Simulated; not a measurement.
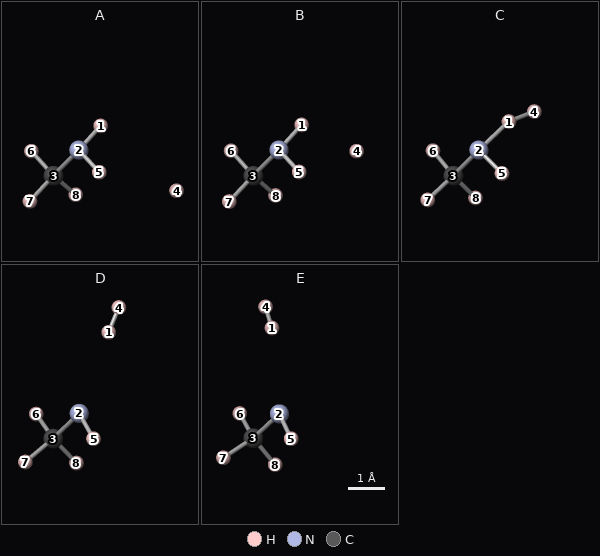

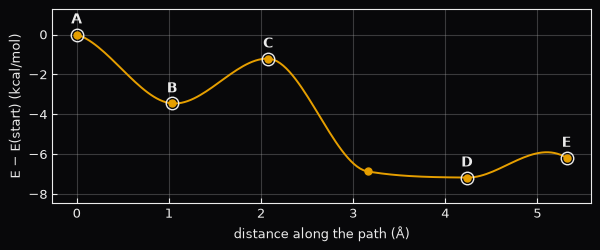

NEB run on CH₆N (multiplicity 2), made up of CH$_{5}$N and H. Images are numbered from 0 (start) to 5 (end). Frames A to E are images 0, 1, 2, 4, 5. A ball-and-stick model, seen from a free direction.

Theory: UKS BLYP-D4/def2-SVP. Run with 4 movable images; climbing image.

> What happens along the path, and what is the barrier?

Relative to the start the highest point is image 0 at 0.0 kcal/mol and the end lies at −6.2 kcal/mol, but the profile dips to −7.2 kcal/mol at image 4 on the way, so an end point isn't at the bottom of its valley along this path. A hydrogen atom shifts from one atom to another. Breaking: H1–N2 (1.01 → 2.59 Å). Forming: H1–H4 (3.03 → 0.75 Å). The band converged in 22 iterations. The largest component of the band force went from 4.2 to 0.034 eV/Å. The largest force component is 0.69 eV/Å at the start and 0.76 eV/Å at the end; unless such forces sit on atoms held in place, that end is no minimum, and the barrier measured from it can be far off.

Limits of the set-up: the start holds two separate molecules, 2.9 Å apart at their closest, whose relative position is a soft coordinate.

The run behind this (8 atoms in its input) took 1.9 min of wall time on 2 threads of Arm Neoverse V1. Launch command: `dft run in.yaml --threads 2 --pin off --events-out ev --progress --plain --max-ram 4352MiB`. The host was shared with other jobs. The program was a development build.
